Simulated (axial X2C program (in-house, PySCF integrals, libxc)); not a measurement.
Relativistic diatomic calculation, with input and output: RfN

RfN, single determinant with Ω = 1/2. Level asked for: HF, two-component X2C with atomic mean-field Coulomb and Gaunt terms, Rf dyall-cv3z, N dyall-av3z (cores contracted) (axial X2C program (in-house, PySCF integrals, libxc)).

**What the run reported**

```
   quantity                                                                 value
    outcome                           not converged in a step after the SCF shown
   hardware  1 thread of Arm Neoverse V1, 24 GiB of memory available, shared host
  wall time                                                                  26 s
peak memory                                                              0.72 GiB
```

**What went wrong**

The SCF whose log is shown converged, but a later step did not. The run therefore gave no full result. Hartree–Fock lacks correlation, so it usually binds too weakly.

**Input**
```
{"zs": [104, 7], "q": 0, "bas": ["dyall-cv3z", "dyall-av3z"], "levels": ["PBE0", "HF", "BP86"], "cc": true, "r0": 2.0, "thr": -1.0, "nmax": 90, "npts": 10, "nst": 2, "ntry": 6}
```

The line is the task of a batch: nuclear charges, charge, bases, the levels to run, a first guess of the distance and further settings. This report covers HF with spin-orbit coupling. The log is that of the reference distance 1.824 Å.

The run was one of a batch that the task file lists, launched with:
```bash
python <driver script> task.json out
```

**Log**
```
two-component X2C + atomic mean field  HF
basis functions 279  fitting functions 1253  grid points 5078
iter        total energy     max residual
   1     -38682.253105178     2.68e+00
   2     -38682.315286930     1.71e-02
   3     -38682.322757968     2.32e-01
   4     -38682.326569529     2.21e-01
   5     -38682.328854489     4.16e-02
   6     -38682.329691429     4.08e-02
   7     -38682.330083273     5.21e-02
   8     -38682.330316757     1.73e-02
   9     -38682.330478048     1.41e-02
  10     -38682.330563527     1.83e-02
  11     -38682.330619459     9.06e-03
  12     -38682.330665200     3.23e-03
  13     -38682.330717310     1.26e-02
  14     -38682.330782759     1.63e-02
  15     -38682.330833836     1.06e-02
  16     -38682.330863704     1.05e-03
  17     -38682.330871020     2.10e-03
  18     -38682.330873348     1.63e-03
  19     -38682.330875010     2.05e-04
  20     -38682.330875869     6.34e-04
  21     -38682.330876259     5.95e-04
  22     -38682.330876394     1.91e-04
  23     -38682.330876457     1.09e-04
  24     -38682.330876511     2.64e-04
  25     -38682.330876575     2.74e-04
  26     -38682.330876637     1.39e-04
  27     -38682.330876677     2.05e-05
  28     -38682.330876691     6.47e-05
  29     -38682.330876695     3.53e-05
  30     -38682.330876696     4.71e-06
  31     -38682.330876696     5.56e-06
  32     -38682.330876696     3.74e-06
  33     -38682.330876696     7.66e-07
converged
one-electron -52636.26236134  Coulomb 14403.79002479  exact exchange -613.51371147  xc functional 0.00000000  nuclear repulsion 211.20669383  atomic mean-field constant -47.55152251
correlated 9  virtual 345  natural virtual 90  E(MP2) -0.260064864  MP2 remainder -0.011516676
iter   CCSD correlation   residual
   1     -0.245284420   1.74e-01
   2     -0.255842932   9.43e-02
   3     -0.261848918   5.29e-02
   4     -0.262946813   2.94e-02
   5     -0.264265006   1.88e-02
   6     -0.264751027   1.01e-02
   7     -0.264901516   6.23e-03
   8     -0.265059626   3.89e-03
   9     -0.265016998   2.25e-03
  10     -0.265081961   1.11e-03
  11     -0.265065675   5.56e-04
  12     -0.265075531   2.98e-04
  13     -0.265077065   1.46e-04
  14     -0.265076331   8.66e-05
  15     -0.265075382   5.46e-05
  16     -0.265074314   3.76e-05
  17     -0.265073480   2.62e-05
  18     -0.265073016   1.90e-05
  19     -0.265072613   1.31e-05
  20     -0.265072727   8.00e-06
  21     -0.265072673   4.98e-06
  22     -0.265072713   2.64e-06
  23     -0.265072739   1.36e-06
  24     -0.265072736   7.23e-07
(T) -0.01542481314277994  T1 0.0921  D1 0.2236  max T2 0.135
```

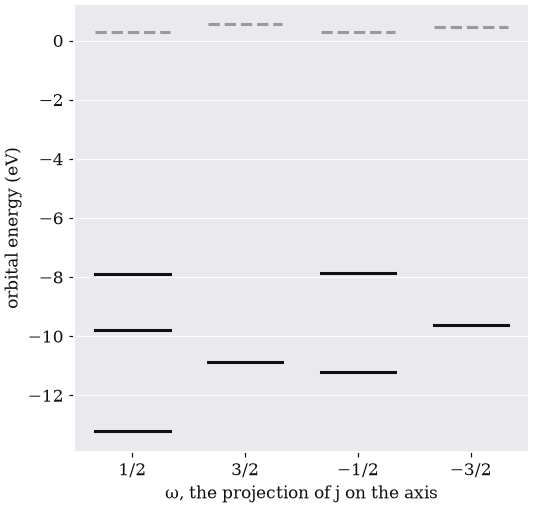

Orbital energies near the frontier at 1.82 Å, filled (solid) and empty (dashed). The highest filled spinor (−1/2; 56 % Rf s, 22 % Rf p) lies at −7.85 eV, the lowest empty one (1/2; 74 % Rf p, 17 % Rf d) at 0.27 eV.
